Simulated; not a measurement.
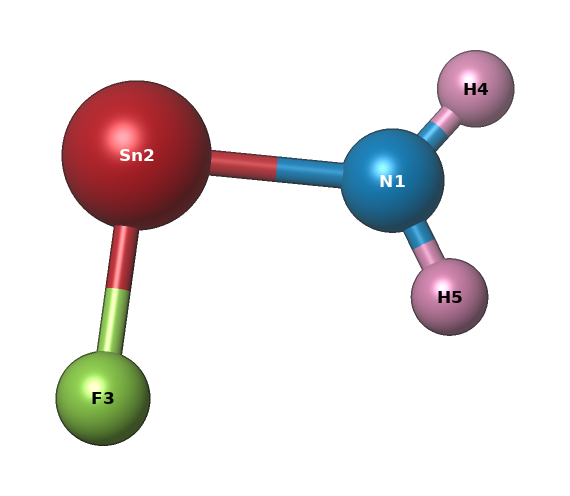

Simulated data, not a measurement (program: the program).

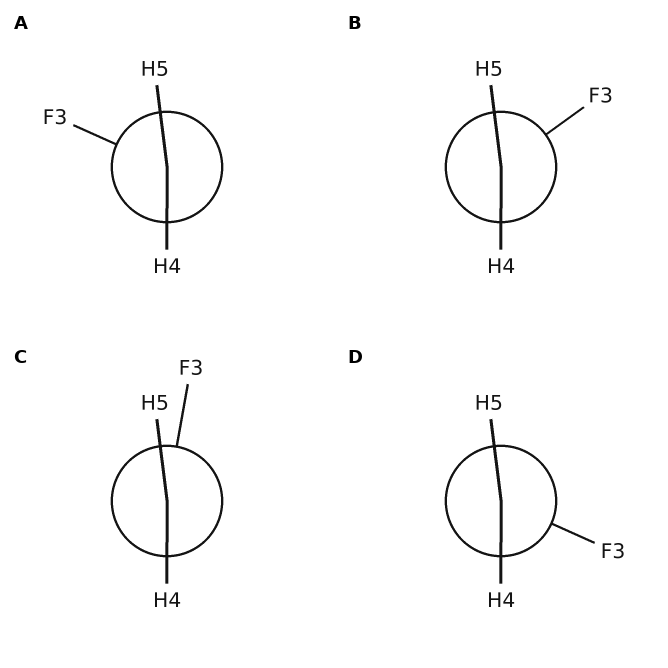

Distant atoms are faded towards the background colour. Bonds that would overlap in a projection are set slightly apart. Geometry: atoms displaced at random (about 0.02 Å) from a stationary point of PBE0-D4.

> Which Newman projection shows the view along N1–Sn2, with N1 in front?

C. The torsion angle H4–N1–Sn2–F3 is 174°, antiperiplanar (anti).

Run time: the PBE-D4/def2-TZVPP run behind this (5 atoms in its input) took 2.5 s of wall time on 2 threads (processor not recorded). The program was a development build.
